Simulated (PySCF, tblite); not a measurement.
# C₂H₆O₂S: deprotonation, part 2 of 4

tblite 0.8.0 and PySCF 2.14.0. Atoms count from 0. Earlier steps stand in the parts before.

## 9. Optimising the geometry at PBE0-D3(BJ)/ma-def2-SVP

This step treats C2H5O2S−, `C=[S@@](C)(=O)[O-]`.

The job: settings as JSON, then the geometry in Å.

```
{"job": {"xc": "PBE0", "basis": "ma-def2-SVP", "d3": "d3bj", "grid": 1, "kind": "geom"}, "charge": -1, "multiplicity": 1}
C      1.271839     0.568485     0.299033
S      0.228336    -0.598232    -0.404317
C     -1.427105    -0.134562     0.303714
O      0.396012    -1.982439     0.074224
O      0.002427    -0.452870    -1.852842
H      1.774302     1.077368    -0.522560
H      2.002381     0.016866     0.889906
H     -2.169760    -0.838414    -0.053338
H     -1.653405     0.870391    -0.029048
H     -1.342834    -0.173519     1.382293
```

The program printed:

```text
step   0  E = -627.13085187  max force = 0.025673
step   1  E = -627.13341181  max force = 0.028696
step   2  E = -627.13341057  max force = 0.027290
step   3  E = -627.13555907  max force = 0.007732
step   4  E = -627.13576437  max force = 0.001382
step   5  E = -627.13581455  max force = 0.000787
step   6  E = -627.13585508  max force = 0.000600
step   7  E = -627.13586499  max force = 0.000243
optimisation converged
```

Wall time 29 s (1 thread of Arm Neoverse V2, shared host); peak memory 0.47 GiB.

Relaxation path:

```csv
step,energy from step 0 (eV),largest force component (eV/Å)
0,0.0000,1.3202
1,-0.0697,1.4756
2,-0.0696,1.4033
3,-0.1281,0.3976
4,-0.1337,0.0711
5,-0.1350,0.0405
6,-0.1361,0.0309
7,-0.1364,0.0125
```

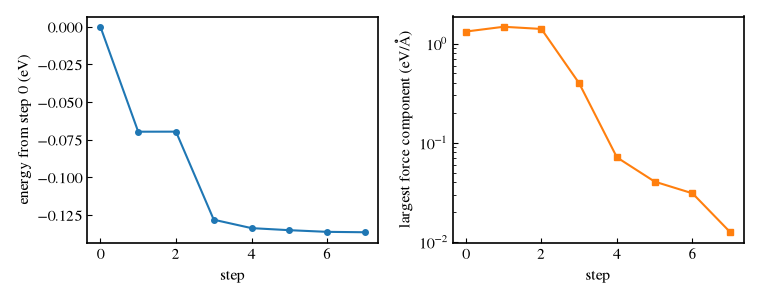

Energy and force, step by step.

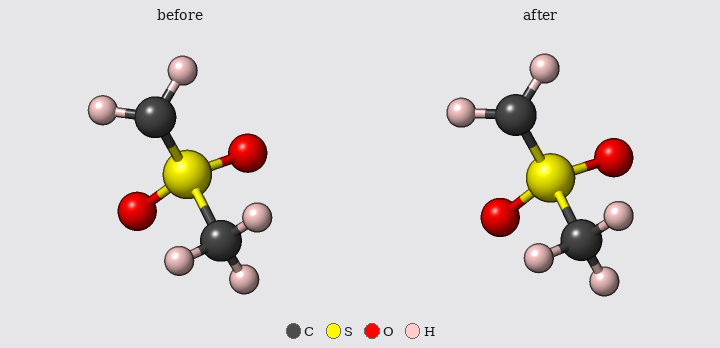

The geometry before (left) and after (right).

Close pairs (by a distance rule), those that changed most:

```csv
bond,before (Å),after (Å),change (Å)
C0–S1,1.716,1.669,-0.047
S1–C2,1.859,1.817,-0.042
S1–O4,1.473,1.496,+0.022
S1–O3,1.474,1.496,+0.022
C2–H7,1.084,1.100,+0.017
C2–H8,1.083,1.098,+0.016
C2–H9,1.083,1.098,+0.016
C0–H5,1.089,1.092,+0.003
```

The next job starts from the end point, and lists it.

```csv
at the end point,value
point group (found at 0.08 Å tolerance),Cs
"rotational constants (GHz, main isotopes)","4.765, 4.357, 4.157"
```

## 10. Harmonic vibrations (C2H5O2S−): PBE0-D3(BJ)/ma-def2-SVP

The job: settings as JSON, then the geometry in Å.

```
{"job": {"xc": "PBE0", "basis": "ma-def2-SVP", "d3": "d3bj", "grid": 2, "kind": "hessian"}, "charge": -1, "multiplicity": 1}
C      1.383711     0.405811     0.149703
S      0.167141    -0.602338    -0.387513
C     -1.405280    -0.066656     0.349477
O      0.291398    -1.994155     0.146103
O     -0.108638    -0.440267    -1.848452
H      1.784839     1.044361    -0.640755
H      2.081595    -0.091884     0.827070
H     -2.203157    -0.734603    -0.008404
H     -1.594524     0.969419     0.038331
H     -1.308469    -0.125098     1.441857
```

The program printed:

```text
coarse grid: 9072 points
cycle   1  E = -626.8108710230  dE =  1.018e+00  |g| = 1.081e+00  |ddm| = 3.566e+00
cycle   2  E = -626.3107752949  dE =  5.001e-01  |g| = 1.927e+00  |ddm| = 4.203e+00
cycle   3  E = -627.0428357321  dE = -7.321e-01  |g| = 2.287e-01  |ddm| = 3.255e+00
cycle   4  E = -627.0552913392  dE = -1.246e-02  |g| = 6.706e-02  |ddm| = 3.614e-01
cycle   5  E = -627.0564071299  dE = -1.116e-03  |g| = 1.909e-02  |ddm| = 9.538e-02
cycle   6  E = -627.0565046554  dE = -9.753e-05  |g| = 2.308e-03  |ddm| = 2.818e-02
cycle   7  E = -627.0565061082  dE = -1.453e-06  |g| = 4.151e-04  |ddm| = 4.568e-03
final grid: 83440 points
cycle   8  E = -627.1358571247  dE = -8.570e-06  |g| = 1.053e-02  |ddm| = 4.791e-02
cycle   9  E = -627.1358149054  dE =  4.222e-05  |g| = 1.736e-02  |ddm| = 2.999e-02
cycle  10  E = -627.1358817846  dE = -6.688e-05  |g| = 2.053e-03  |ddm| = 2.054e-02
cycle  11  E = -627.1358826457  dE = -8.611e-07  |g| = 1.576e-04  |ddm| = 2.328e-03
cycle  12  E = -627.1358826530  dE = -7.238e-09  |g| = 4.292e-05  |ddm| = 4.656e-04
cycle  13  E = -627.1358826534  dE = -4.238e-10  |g| = 2.226e-05  |ddm| = 1.531e-04
cycle  14  E = -627.1358826535  dE = -1.328e-10  |g| = 5.719e-06  |ddm| = 3.432e-05
cycle  15  E = -627.1358826535  dE = -5.230e-12  |g| = 2.094e-06  |ddm| = 1.312e-05
converged SCF energy = -627.1358826535

mode    cm-1
  1     209.9
  2     270.8
  3     273.3
  4     358.0
  5     362.7
  6     402.4
  7     472.3
  8     499.1
  9     702.5
 10     903.3
 11     917.7
 12     940.0
 13     972.5
 14    1068.6
 15    1201.5
 16    1280.0
 17    1350.6
 18    1421.6
 19    1423.1
 20    3054.6
 21    3161.6
 22    3178.2
 23    3195.0
 24    3284.4
ZPE 184.844  H(298)-E 203.471  G(298)-E 108.583 kJ/mol  S 318.26 J/(mol K)
```

Run time: 2.3 min. Hardware: 1 thread of Arm Neoverse V2, shared host; peak memory 1.7 GiB.

Zero-point energy 184.84 kJ/mol (xTB gave 177.12).

## 11. Single point (C₂H₅O₂S−): PBE0-D3(BJ)/ma-def2-TZVP

Geometry: PBE0-D3(BJ)/ma-def2-SVP.

The job, as its differences from that of step 10:

```diff
@@ -1,2 +1,2 @@
-{"job": {"xc": "PBE0", "basis": "ma-def2-SVP", "d3": "d3bj", "grid": 2, "kind": "hessian"}, "charge": -1, "multiplicity": 1}
+{"job": {"kind": "sp", "xc": "PBE0", "basis": "ma-def2-TZVP", "d3": "d3bj", "grid": 2}, "charge": -1, "multiplicity": 1}
 C      1.383711     0.405811     0.149703
```

The program printed:

```text
coarse grid: 9072 points
cycle   1  E = -627.3197322341  dE =  9.975e-01  |g| = 1.147e+00  |ddm| = 2.463e+00
cycle   2  E = -626.7392299937  dE =  5.805e-01  |g| = 2.094e+00  |ddm| = 2.780e+00
cycle   3  E = -627.5605650846  dE = -8.213e-01  |g| = 2.496e-01  |ddm| = 2.183e+00
cycle   4  E = -627.5741143963  dE = -1.355e-02  |g| = 8.435e-02  |ddm| = 3.364e-01
cycle   5  E = -627.5758212747  dE = -1.707e-03  |g| = 2.058e-02  |ddm| = 8.650e-02
cycle   6  E = -627.5759265062  dE = -1.052e-04  |g| = 4.146e-03  |ddm| = 2.097e-02
cycle   7  E = -627.5759307792  dE = -4.273e-06  |g| = 4.344e-04  |ddm| = 4.761e-03
final grid: 83440 points
cycle   8  E = -627.5739158097  dE = -2.764e-05  |g| = 1.073e-02  |ddm| = 6.208e-02
cycle   9  E = -627.5738784530  dE =  3.736e-05  |g| = 1.689e-02  |ddm| = 1.990e-02
cycle  10  E = -627.5739373917  dE = -5.894e-05  |g| = 2.478e-03  |ddm| = 1.392e-02
cycle  11  E = -627.5739384302  dE = -1.038e-06  |g| = 3.819e-04  |ddm| = 1.635e-03
cycle  12  E = -627.5739384647  dE = -3.459e-08  |g| = 9.440e-05  |ddm| = 4.829e-04
cycle  13  E = -627.5739384665  dE = -1.784e-09  |g| = 4.148e-05  |ddm| = 1.602e-04
converged SCF energy = -627.5739384665
```

It took 6.5 s on 1 thread of Arm Neoverse V2, shared host; peak memory 0.63 GiB.

## 12. Single point (C2H6O2S): PBE0-D3(BJ)/ma-def2-TZVP in toluene

Geometry: PBE0-D3(BJ)/ma-def2-SVP.

The job: settings as JSON, then the geometry in Å.

```
{"job": {"kind": "sp", "xc": "PBE0", "basis": "ma-def2-TZVP", "d3": "d3bj", "grid": 2, "solvent": "toluene"}, "charge": 0, "multiplicity": 1}
C      1.291906     0.645048     0.067591
S      0.113246    -0.557165    -0.522545
C     -1.386578    -0.169266     0.362320
O      0.562691    -1.880045    -0.081760
O     -0.121413    -0.297324    -1.945333
H      0.944074     1.654477    -0.186487
H      2.228367     0.422715    -0.461621
H      1.430557     0.520874     1.149217
H     -2.124613    -0.909420     0.024865
H     -1.717551     0.843334     0.098631
H     -1.212184    -0.274986     1.440756
```

The program printed:

```text
final grid: 88816 points
cycle   1  E = -628.1836051969  dE = -4.955e-04  |g| = 3.835e-02  |ddm| = 1.694e-01
cycle   2  E = -628.1830078339  dE =  5.974e-04  |g| = 7.092e-02  |ddm| = 6.973e-02
cycle   3  E = -628.1839045662  dE = -8.967e-04  |g| = 3.310e-03  |ddm| = 4.110e-02
cycle   4  E = -628.1839070556  dE = -2.489e-06  |g| = 1.248e-03  |ddm| = 3.786e-03
cycle   5  E = -628.1839073581  dE = -3.025e-07  |g| = 2.523e-04  |ddm| = 1.009e-03
cycle   6  E = -628.1839073719  dE = -1.372e-08  |g| = 6.805e-05  |ddm| = 2.902e-04
cycle   7  E = -628.1839073730  dE = -1.101e-09  |g| = 1.476e-05  |ddm| = 5.497e-05
converged SCF energy = -628.1839073730
```

Run time: 6.6 s. Hardware: 1 thread of Arm Neoverse V2, shared host; peak memory 0.7 GiB.

## 13. Single point (C₂H₅O₂S−): PBE0-D3(BJ)/ma-def2-TZVP in toluene

Geometry: PBE0-D3(BJ)/ma-def2-SVP.

The job: settings as JSON, then the geometry in Å.

```
{"job": {"kind": "sp", "xc": "PBE0", "basis": "ma-def2-TZVP", "d3": "d3bj", "grid": 2, "solvent": "toluene"}, "charge": -1, "multiplicity": 1}
C      1.383711     0.405811     0.149703
S      0.167141    -0.602338    -0.387513
C     -1.405280    -0.066656     0.349477
O      0.291398    -1.994155     0.146103
O     -0.108638    -0.440267    -1.848452
H      1.784839     1.044361    -0.640755
H      2.081595    -0.091884     0.827070
H     -2.203157    -0.734603    -0.008404
H     -1.594524     0.969419     0.038331
H     -1.308469    -0.125098     1.441857
```

The program printed:

```text
final grid: 83440 points
cycle   1  E = -627.6283418749  dE = -7.499e-04  |g| = 2.717e-02  |ddm| = 2.360e-01
cycle   2  E = -627.6282331250  dE =  1.087e-04  |g| = 3.854e-02  |ddm| = 6.111e-02
cycle   3  E = -627.6285221015  dE = -2.890e-04  |g| = 5.234e-03  |ddm| = 2.715e-02
cycle   4  E = -627.6285275180  dE = -5.416e-06  |g| = 1.907e-03  |ddm| = 5.226e-03
cycle   5  E = -627.6285282464  dE = -7.284e-07  |g| = 2.391e-04  |ddm| = 1.902e-03
cycle   6  E = -627.6285282569  dE = -1.050e-08  |g| = 1.492e-04  |ddm| = 7.106e-04
cycle   7  E = -627.6285282626  dE = -5.718e-09  |g| = 2.080e-05  |ddm| = 1.754e-04
converged SCF energy = -627.6285282626
```

It took 6 s on 1 thread of Arm Neoverse V2, shared host; peak memory 0.68 GiB.

## 14. Deprotonation: PBE0-D3(BJ)/ma-def2-TZVP

This step combines the energies above: geometries from PBE0-D3(BJ)/ma-def2-SVP, zero-point and thermal terms from PBE0-D3(BJ)/ma-def2-SVP.

The job: settings as JSON, then the geometry in Å.

```
{"job": {"kind": "ac", "geom": {"xc": "PBE0", "basis": "ma-def2-SVP", "d3": "d3bj", "grid": 1}, "hess": 1, "level": {"xc": "PBE0", "basis": "ma-def2-TZVP", "d3": "d3bj", "solvents": ["toluene"]}}, "charge": 0, "multiplicity": 1}
C      1.291906     0.645048     0.067591
S      0.113246    -0.557165    -0.522545
C     -1.386578    -0.169266     0.362320
O      0.562691    -1.880045    -0.081760
O     -0.121413    -0.297324    -1.945333
H      0.944074     1.654477    -0.186487
H      2.228367     0.422715    -0.461621
H      1.430557     0.520874     1.149217
H     -2.124613    -0.909420     0.024865
H     -1.717551     0.843334     0.098631
H     -1.212184    -0.274986     1.440756
```

Output (the driver's rows laid out field by field):

```text
deprotonation site by site, PBE0-D3(BJ)/ma-def2-TZVP // PBE0-D3(BJ)/ma-def2-SVP

row 1
  formula                 C2H5O2S
  charge                  -1
  multiplicity            1
  smiles                  C=[S@@](C)(=O)[O-]
  kept                    yes
  pieces                  1
  point_group             Cs
  atom                    0
  element                 C
  electronic              1577.68
  enthalpy                1545.12
  free_energy             1511.41
  solution                toluene 1391.87
  share_gas               1.0
  share_solution          toluene 1.0
```

It took 6.5 min on 1 thread of Arm Neoverse V2, shared host; peak memory 0.68 GiB.

Energy needed to remove a proton (kJ/mol, gas phase, 298 K for the thermal columns):

```csv
site,product,electronic,enthalpy,free energy
C0,C=[S@@](C)(=O)[O-],1577.7,1545.1,1511.4
```

Free energies in a continuum (kJ/mol, same sign; the bare proton is left unsolvated, so these are no solution acidities or basicities): toluene: C0 1391.9.

## 15. Single point (C₂H₆O₂S): CAM-B3LYP-D3(BJ)/ma-def2-TZVP

Geometry: PBE0-D3(BJ)/ma-def2-SVP.

The job, as its differences from that of step 14:

```diff
@@ -1,2 +1,2 @@
-{"job": {"kind": "ac", "geom": {"xc": "PBE0", "basis": "ma-def2-SVP", "d3": "d3bj", "grid": 1}, "hess": 1, "level": {"xc": "PBE0", "basis": "ma-def2-TZVP", "d3": "d3bj", "solvents": ["toluene"]}}, "charge": 0, "multiplicity": 1}
+{"job": {"kind": "sp", "xc": "CAM-B3LYP", "basis": "ma-def2-TZVP", "d3": "d3bj", "grid": 2}, "charge": 0, "multiplicity": 1}
 C      1.291906     0.645048     0.067591
```

The program printed:

```text
coarse grid: 9688 points
cycle   1  E = -628.2234080223  dE =  1.171e+00  |g| = 1.192e+00  |ddm| = 2.468e+00
cycle   2  E = -627.7710580923  dE =  4.523e-01  |g| = 2.032e+00  |ddm| = 2.051e+00
cycle   3  E = -628.4823004458  dE = -7.112e-01  |g| = 8.769e-02  |ddm| = 1.317e+00
cycle   4  E = -628.4836732001  dE = -1.373e-03  |g| = 4.600e-02  |ddm| = 9.356e-02
cycle   5  E = -628.4841672180  dE = -4.940e-04  |g| = 4.836e-03  |ddm| = 3.236e-02
cycle   6  E = -628.4841726128  dE = -5.395e-06  |g| = 2.115e-03  |ddm| = 6.246e-03
final grid: 88816 points
cycle   7  E = -628.4813892443  dE = -2.324e-05  |g| = 4.347e-03  |ddm| = 2.870e-02
cycle   8  E = -628.4813894073  dE = -1.630e-07  |g| = 4.280e-03  |ddm| = 5.387e-03
cycle   9  E = -628.4813930667  dE = -3.659e-06  |g| = 7.668e-04  |ddm| = 2.809e-03
cycle  10  E = -628.4813931568  dE = -9.010e-08  |g| = 2.041e-04  |ddm| = 5.194e-04
cycle  11  E = -628.4813931651  dE = -8.241e-09  |g| = 5.582e-05  |ddm| = 1.862e-04
converged SCF energy = -628.4813931651
```

Run time: 8.2 s. Hardware: 1 thread of Arm Neoverse V2, shared host; peak memory 0.7 GiB.

## 16. Single point (C2H5O2S−): CAM-B3LYP-D3(BJ)/ma-def2-TZVP

Geometry: PBE0-D3(BJ)/ma-def2-SVP.

The job: settings as JSON, then the geometry in Å.

```
{"job": {"kind": "sp", "xc": "CAM-B3LYP", "basis": "ma-def2-TZVP", "d3": "d3bj", "grid": 2}, "charge": -1, "multiplicity": 1}
C      1.383711     0.405811     0.149703
S      0.167141    -0.602338    -0.387513
C     -1.405280    -0.066656     0.349477
O      0.291398    -1.994155     0.146103
O     -0.108638    -0.440267    -1.848452
H      1.784839     1.044361    -0.640755
H      2.081595    -0.091884     0.827070
H     -2.203157    -0.734603    -0.008404
H     -1.594524     0.969419     0.038331
H     -1.308469    -0.125098     1.441857
```

The program printed:

```text
coarse grid: 9072 points
cycle   1  E = -627.6087508182  dE =  1.073e+00  |g| = 1.210e+00  |ddm| = 2.464e+00
cycle   2  E = -627.2661267890  dE =  3.426e-01  |g| = 1.886e+00  |ddm| = 2.111e+00
cycle   3  E = -627.8795739233  dE = -6.134e-01  |g| = 1.624e-01  |ddm| = 1.392e+00
cycle   4  E = -627.8851706921  dE = -5.597e-03  |g| = 5.839e-02  |ddm| = 1.885e-01
cycle   5  E = -627.8860232920  dE = -8.526e-04  |g| = 1.059e-02  |ddm| = 6.267e-02
cycle   6  E = -627.8860529690  dE = -2.968e-05  |g| = 4.220e-03  |ddm| = 1.529e-02
cycle   7  E = -627.8860588768  dE = -5.908e-06  |g| = 6.750e-04  |ddm| = 7.717e-03
final grid: 83440 points
cycle   8  E = -627.8840848782  dE = -1.877e-05  |g| = 3.240e-03  |ddm| = 3.397e-02
cycle   9  E = -627.8840847356  dE =  1.426e-07  |g| = 3.379e-03  |ddm| = 7.327e-03
cycle  10  E = -627.8840872076  dE = -2.472e-06  |g| = 6.655e-04  |ddm| = 2.863e-03
cycle  11  E = -627.8840872792  dE = -7.155e-08  |g| = 1.763e-04  |ddm| = 7.226e-04
cycle  12  E = -627.8840872871  dE = -7.934e-09  |g| = 4.495e-05  |ddm| = 6.866e-04
converged SCF energy = -627.8840872871
```

Wall time 7.6 s (1 thread of Arm Neoverse V2, shared host); peak memory 0.69 GiB.

## 17. Deprotonation: CAM-B3LYP-D3(BJ)/ma-def2-TZVP

This step combines the energies above: geometries from PBE0-D3(BJ)/ma-def2-SVP, zero-point and thermal terms from PBE0-D3(BJ)/ma-def2-SVP.

The job: settings as JSON, then the geometry in Å.

```
{"job": {"kind": "ac", "geom": {"xc": "PBE0", "basis": "ma-def2-SVP", "d3": "d3bj", "grid": 1}, "hess": 1, "level": {"xc": "CAM-B3LYP", "basis": "ma-def2-TZVP", "d3": "d3bj"}}, "charge": 0, "multiplicity": 1}
C      1.291906     0.645048     0.067591
S      0.113246    -0.557165    -0.522545
C     -1.386578    -0.169266     0.362320
O      0.562691    -1.880045    -0.081760
O     -0.121413    -0.297324    -1.945333
H      0.944074     1.654477    -0.186487
H      2.228367     0.422715    -0.461621
H      1.430557     0.520874     1.149217
H     -2.124613    -0.909420     0.024865
H     -1.717551     0.843334     0.098631
H     -1.212184    -0.274986     1.440756
```

Output (the driver's rows laid out field by field):

```text
deprotonation site by site, CAM-B3LYP-D3(BJ)/ma-def2-TZVP // PBE0-D3(BJ)/ma-def2-SVP

row 1
  formula                 C2H5O2S
  charge                  -1
  multiplicity            1
  smiles                  C=[S@@](C)(=O)[O-]
  kept                    yes
  pieces                  1
  point_group             Cs
  atom                    0
  element                 C
  electronic              1568.23
  enthalpy                1535.66
  free_energy             1501.95
  share_gas               1.0
```

It took 16 s on 1 thread of Arm Neoverse V2, shared host; peak memory 0.69 GiB.

Energy needed to remove a proton (kJ/mol, gas phase, 298 K for the thermal columns):

```csv
site,product,electronic,enthalpy,free energy
C0,C=[S@@](C)(=O)[O-],1568.2,1535.7,1502.0
```

## 18. Single point (C2H6O2S): OPBE/ma-def2-TZVP

Geometry: PBE0-D3(BJ)/ma-def2-SVP.

The job, as its differences from that of step 17:

```diff
@@ -1,2 +1,2 @@
-{"job": {"kind": "ac", "geom": {"xc": "PBE0", "basis": "ma-def2-SVP", "d3": "d3bj", "grid": 1}, "hess": 1, "level": {"xc": "CAM-B3LYP", "basis": "ma-def2-TZVP", "d3": "d3bj"}}, "charge": 0, "multiplicity": 1}
+{"job": {"kind": "sp", "xc": "OPBE", "basis": "ma-def2-TZVP", "grid": 2}, "charge": 0, "multiplicity": 1}
 C      1.291906     0.645048     0.067591
```

The program printed:

```text
coarse grid: 9688 points
cycle   1  E = -628.1816922031  dE =  9.481e-01  |g| = 1.152e+00  |ddm| = 2.556e+00
cycle   2  E = -626.6212407836  dE =  1.560e+00  |g| = 3.001e+00  |ddm| = 3.615e+00
cycle   3  E = -628.4042073411  dE = -1.783e+00  |g| = 3.376e-01  |ddm| = 3.090e+00
cycle   4  E = -628.4289894381  dE = -2.478e-02  |g| = 1.470e-01  |ddm| = 3.780e-01
cycle   5  E = -628.4339842469  dE = -4.995e-03  |g| = 2.295e-02  |ddm| = 9.705e-02
cycle   6  E = -628.4340792578  dE = -9.501e-05  |g| = 9.274e-03  |ddm| = 2.306e-02
cycle   7  E = -628.4341004619  dE = -2.120e-05  |g| = 1.128e-03  |ddm| = 9.772e-03
cycle   8  E = -628.4341006655  dE = -2.035e-07  |g| = 5.686e-04  |ddm| = 1.521e-03
final grid: 88816 points
cycle   9  E = -628.4394483707  dE = -9.787e-05  |g| = 2.416e-02  |ddm| = 1.043e-01
cycle  10  E = -628.4390703878  dE =  3.780e-04  |g| = 4.889e-02  |ddm| = 5.194e-02
cycle  11  E = -628.4395446965  dE = -4.743e-04  |g| = 8.985e-03  |ddm| = 3.829e-02
cycle  12  E = -628.4395597116  dE = -1.502e-05  |g| = 1.197e-03  |ddm| = 5.914e-03
cycle  13  E = -628.4395599963  dE = -2.847e-07  |g| = 7.341e-04  |ddm| = 1.438e-03
cycle  14  E = -628.4395600951  dE = -9.880e-08  |g| = 1.786e-04  |ddm| = 5.857e-04
cycle  15  E = -628.4395601014  dE = -6.326e-09  |g| = 3.279e-05  |ddm| = 1.516e-04
converged SCF energy = -628.4395601014
```

It took 17 s on 1 thread of Arm Neoverse V2, shared host; peak memory 0.5 GiB.

## 19. Single point (C₂H₅O₂S−): OPBE/ma-def2-TZVP

Geometry: PBE0-D3(BJ)/ma-def2-SVP.

The job: settings as JSON, then the geometry in Å.

```
{"job": {"kind": "sp", "xc": "OPBE", "basis": "ma-def2-TZVP", "grid": 2}, "charge": -1, "multiplicity": 1}
C      1.383711     0.405811     0.149703
S      0.167141    -0.602338    -0.387513
C     -1.405280    -0.066656     0.349477
O      0.291398    -1.994155     0.146103
O     -0.108638    -0.440267    -1.848452
H      1.784839     1.044361    -0.640755
H      2.081595    -0.091884     0.827070
H     -2.203157    -0.734603    -0.008404
H     -1.594524     0.969419     0.038331
H     -1.308469    -0.125098     1.441857
```

The program printed:

```text
coarse grid: 9072 points
cycle   1  E = -627.5264846540  dE =  9.412e-01  |g| = 1.202e+00  |ddm| = 2.577e+00
cycle   2  E = -623.4779271287  dE =  4.049e+00  |g| = 3.554e+00  |ddm| = 6.724e+01
cycle   3  E = -627.6543265516  dE = -4.176e+00  |g| = 7.839e-01  |ddm| = 6.716e+01
cycle   4  E = -627.8102874383  dE = -1.560e-01  |g| = 2.420e-01  |ddm| = 1.102e+00
cycle   5  E = -627.8190879596  dE = -8.801e-03  |g| = 1.669e-01  |ddm| = 7.167e-01
cycle   6  E = -627.8266596313  dE = -7.572e-03  |g| = 3.721e-02  |ddm| = 2.556e-01
cycle   7  E = -627.8269599410  dE = -3.003e-04  |g| = 9.371e-03  |ddm| = 8.110e-02
cycle   8  E = -627.8269802443  dE = -2.030e-05  |g| = 4.399e-03  |ddm| = 1.599e-02
cycle   9  E = -627.8269849590  dE = -4.715e-06  |g| = 7.818e-04  |ddm| = 6.002e-03
final grid: 83440 points
cycle  10  E = -627.8327250981  dE = -8.429e-05  |g| = 2.542e-02  |ddm| = 1.205e-01
cycle  11  E = -627.8322038746  dE =  5.212e-04  |g| = 5.480e-02  |ddm| = 6.495e-02
cycle  12  E = -627.8328373890  dE = -6.335e-04  |g| = 8.196e-03  |ddm| = 5.158e-02
cycle  13  E = -627.8328506737  dE = -1.328e-05  |g| = 1.526e-03  |ddm| = 8.283e-03
cycle  14  E = -627.8328513348  dE = -6.612e-07  |g| = 3.073e-04  |ddm| = 2.386e-03
cycle  15  E = -627.8328513532  dE = -1.836e-08  |g| = 1.716e-04  |ddm| = 6.046e-04
cycle  16  E = -627.8328513601  dE = -6.913e-09  |g| = 4.447e-05  |ddm| = 2.099e-04
converged SCF energy = -627.8328513601
```

Wall time 16 s (1 thread of Arm Neoverse V2, shared host); peak memory 0.51 GiB.

(Part 2 of 4 ends here.)
